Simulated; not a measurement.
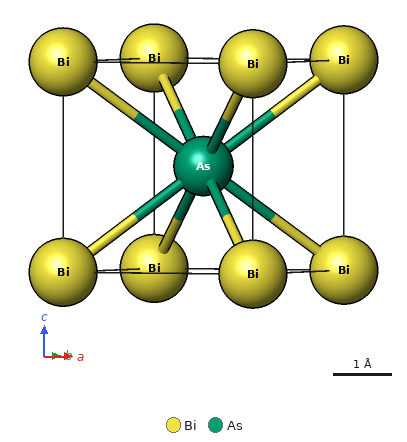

The structure (ball-and-stick view of the cell of the calculation, seen at an oblique angle). An atom can appear more than once, as a periodic image.

**Single-point calculation, with input and output: BiAs**

- system: BiAs (Pm-3m, 2 atoms in the cell)
- method: DFT LDA, scalar-relativistic, plane waves, PAW, no spin polarisation

### Input file
```yaml
crystal:
  lattice:
    - [3.6736797629, 0.0, 0.0]
    - [0.0, 3.6736797629, 0.0]
    - [0.0, 0.0, 3.6736797629]
  atoms:
    - { symbol: Bi, position: [0.0, 0.0, 0.0] }
    - { symbol: As, position: [0.5, 0.5, 0.5] }
basis:
  ecutwfc: 420
kpoints:
  mp_grid: { grid: [6, 6, 6] }
hamiltonian:
  xc: lda
scf:
  occupations: { method: gaussian, width: 0.05 }
output:
  forces: true
  stress: true
  eigenvalues: true
```

Machine: 1 thread of Arm Neoverse V2, 128 GiB of memory available, shared host.

Command:
```bash
dft run input.yaml --threads 1 --pin off --max-ram 1228MiB --backend cpu --events-out ev --progress --plain --runs-dir out
```

### What the program printed
```
Engine: dft, aarch64-unknown-linux-gnu
Pseudopotentials: kind: paw
Pseudopotential: Bi, paw, valence charge 15, recommended cutoff 420 eV (normal), Bi.paw
Pseudopotential: As, paw, valence charge 15, recommended cutoff 420 eV (normal), As.paw
Functional definition: SPW92
  exchange = slater_x
  correlation = pw_c
Crystal: 2 atoms, lattice volume = 49.580 Å³
Basis set: ecut = 420 eV, 949 PW (Γ)
Bands: 19, of which v1, the nominal top of the filled ones, is band 15 counted from 1 (14 counted from 0)
Symmetry: 48 space group operations
Space group: Pm-3m (ITA 221), of the structure as read, at distance tolerance 3.7e-5 Å
k-points: 20 of 216
Non-local potential: Bi, projectors of the file, l = 0: 2, l = 1: 2, l = 2: 2, l = 3: 2
Non-local potential: As, projectors of the file, l = 0: 2, l = 1: 2, l = 2: 3, l = 3: 1
PAW form: soft (Blöchl's): semilocal exchange-correlation on the pseudo side does not see the compensation charge
PAW frozen core: Bi, regenerated for the run's functional, and the local potential with it (the file was generated under x = pbe(κ = 0.804, μ = 0.2195149727645171), c = pbe(β = 0.06672455060314922))
PAW frozen core: As, regenerated for the run's functional, and the local potential with it (the file was generated under x = pbe(κ = 0.804, μ = 0.2195149727645171), c = pbe(β = 0.06672455060314922))
PAW one-centre angular grid: Bi, 590 points (default); XC on 64 Gauss nodes
PAW one-centre angular grid: As, 590 points (default); XC on 64 Gauss nodes
Initial density: superposition of atomic densities (neutral atoms: chi_scale 0, normalization atom), corrected by the library's trained network
Initial wavefunctions: pseudopotential atomic-orbital guess
Functional: x = slater, c = lda
SCF iter   1: F=—  HF=-16859.042016 eV  |F-HF|=—  |Δ(HF+E_count)|=         —  Δρ=4.79e-3  dr2=1.13e-2  ethr=1.77e-3  ⟨swp⟩=6.3  Hψ=1789  notcnv=0
preconditioner: auto → Resta (q_TF=auto, 2.509 Å⁻¹)  ε∞=2.7  [insulator: Δε(μ)=0.081 eV  Ē_g=18.093 eV  σ=0.050 eV  W_gap=0.70  n_scr=18 (ndim 8)  ℏωp=23.6 eV  f_vac=0.000  D(μ)=2.31/eV (n_scr^D=18)  ε∞_Penn≈2.7]
SCF iter   2: F=—  HF=-16859.038200 eV  |F-HF|=—  |Δ(HF+E_count)|=   3.82e-3  Δρ=2.61e-3  dr2=2.24e-3  ethr=3.76e-5  ⟨swp⟩=1.8  Hψ=571  notcnv=0  defer=1
SCF iter   3: F=—  HF=-16859.037559 eV  |F-HF|=—  |Δ(HF+E_count)|=   6.41e-4  Δρ=5.66e-4  dr2=2.21e-4  ethr=7.45e-6  ⟨swp⟩=2.8  Hψ=664  notcnv=0  defer=1
SCF iter   4: F=—  HF=-16859.037468 eV  |F-HF|=—  |Δ(HF+E_count)|=   9.16e-5  Δρ=1.36e-4  dr2=8.13e-6  ethr=7.38e-7  ⟨swp⟩=2.0  Hψ=668  notcnv=0  defer=1
SCF iter   5: F=—  HF=-16859.037417 eV  |F-HF|=—  |Δ(HF+E_count)|=   5.09e-5  Δρ=2.85e-5  dr2=2.89e-7  ethr=2.71e-8  ⟨swp⟩=2.0  Hψ=678  notcnv=0  defer=1
SCF iter   6: F=-16859.037416 eV  HF=-16859.037416 eV  |F-HF|=1.23e-8  |Δ(HF+E_count)|=   6.17e-7  Δρ=9.80e-6  dr2=2.53e-8  ethr=3.33e-10  ⟨swp⟩=7.0  Hψ=1826  notcnv=0
SCF 1 converged in 6 iterations: F = -16859.037416 eV  dr2 = 2.53e-8
  greatest PAW one-centre occupation: 0.999 electrons in one spin orbital (limit 2), on the As atom at site 1 (counted from 0), in its partial waves of l = 2
SCF converged after 6 iterations
Free energy (F): -16859.037416 eV
Harris-Foulkes:  -16859.037416 eV  (|F-HF|=1.23e-8)
Internal energy: -16859.034454 eV  (E = F + TS)
E sigma→0 (E₀):  -16859.035935 eV
Entropy (-TS):   -0.002962 eV (-1.481 meV/atom)
Fermi energy:    11.776436 eV
--- Per-component energies (eV) ---
  E_band       = -292.764511
  E_kinetic    = 405.554738
  E_local      = -2929.143049  (includes V_loc(G=0)·N_el)
  E_nonlocal   = -101.444609
  E_hartree    = 1308.708332
  E_xc         = -230.034110
  E_vxc        = -224.815089  (∫ρ·V_xc dr)
  E_paw        = -12105.204524  (= ΣΔE_a)
  E_vpaw       = -60.334597  (= ΣTr[D̂ρ^β])
  E_aug_tail   = -0.000505  (compensation charges beyond the density's cutoff)
  E_ewald      = -3209.541072
  E_core_change = 2.070345  (= ΣΔE_core)
  E_smearing   = -0.002962  (= −TS)
  E_closure    = 0.000000  (closes the sum)
  Σ components = -16859.037416   (vs F -16859.037416, Δ=0.00e0)
--- Forces (eV/Å), atoms counted from 1 ---
  atom   1  Bi    -0.00000000    -0.00000000     0.00000000
  atom   2  As     0.00000000    -0.00000000    -0.00000000
  max |Σ_I F_I| component: 2.30e-30 eV/Å
--- Stress (GPa, compression-positive) ---
       -3.567214       0.000000       0.000000
       -0.000000      -3.567214       0.000000
        0.000000       0.000000      -3.567214
  P = ⅓ Tr σ = -3.5672 GPa (-35.672 kbar)
--- Band table (eV; the first three rows and the last of 20) ---
  k-point 0: bands = ["-24.0044", "-24.0044", "-24.0036", "-24.0036", "-24.0036", "-11.2671", "-11.2671", "-11.1667", "-11.1667", "-11.1667", "-2.3466", "4.1159", "9.8320", "9.8320", "9.8320", "15.6930", "15.6930", "17.3092", "17.3092"]
  k-point 1: bands = ["-24.0043", "-24.0038", "-24.0038", "-24.0035", "-24.0035", "-11.2662", "-11.2452", "-11.1739", "-11.1739", "-11.1662", "-2.0519", "3.4968", "9.5974", "10.1537", "10.1537", "15.5590", "15.9376", "16.4799", "16.4799"]
  k-point 2: bands = ["-24.0043", "-24.0042", "-24.0042", "-24.0035", "-24.0018", "-11.2642", "-11.2012", "-11.1882", "-11.1882", "-11.1651", "-1.1857", "1.9635", "9.9111", "11.0739", "11.0739", "13.1530", "14.6814", "14.6814", "16.6527"]
  k-point 19: bands = ["-24.0053", "-24.0053", "-24.0053", "-23.9991", "-23.9991", "-11.2263", "-11.2263", "-11.2263", "-11.1262", "-11.1262", "2.1815", "2.2516", "9.1844", "9.1844", "9.1844", "9.2155", "9.2155", "9.2155", "26.7617"]
```

### Results in brief

```csv
quantity,value
outcome,converged
space group (tolerance 0.01 Å),Pm-3m (221)
electrons treated,30
free energy,−16859.0374 eV
Fermi energy,11.776 eV
gap on the k-point mesh,none (metallic)
pressure,−3.57 GPa
largest force (length of the vector),under 0.001 eV/Å
wall time,1.3 s
peak memory,0.29 GiB
```

### Notes

Spin–orbit coupling is left out, which matters for Bi.
